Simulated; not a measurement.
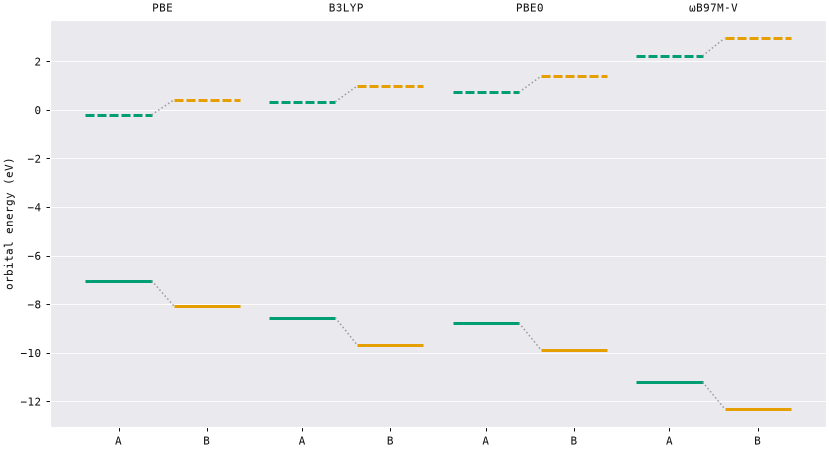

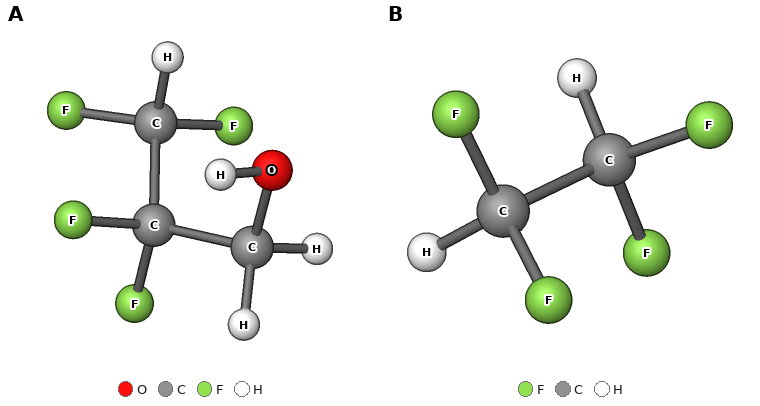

One change: A, C₃H₄F₄O (SMILES OCC(F)(F)C(F)F), becomes B, C₂H₂F₄ (SMILES FC(F)C(F)F). CH₃O (bound through C) on C is replaced by H. HOMO (solid) and LUMO (dashed) computed in def2-TZVPP at PBE0-D4/def2-TZVP geometries, both minima by their frequencies, gas phase. Empty levels above zero depend strongly on the basis.

Q: What does the change do to HOMO and LUMO?

A: PBE: the HOMO falls by 1.03 eV, the LUMO rises by 0.61 eV, and the separation goes from 6.82 to 8.47 eV. B3LYP: the HOMO falls by 1.13 eV, the LUMO rises by 0.66 eV, and the separation goes from 8.88 to 10.67 eV. PBE0: the HOMO falls by 1.11 eV, the LUMO rises by 0.66 eV, and the separation goes from 9.49 to 11.26 eV. ωB97M-V: the HOMO falls by 1.10 eV, the LUMO rises by 0.73 eV, and the separation goes from 13.43 to 15.26 eV.

Q: Do the functionals agree on the effect?

A: They agree on the direction for both levels; the HOMO shift lies between −1.13 and −1.03 eV and the LUMO shift between 0.61 and 0.73 eV, while the separations themselves differ by up to 6.8 eV between functionals.

Known limits of this run: one conformer of each flexible molecule.
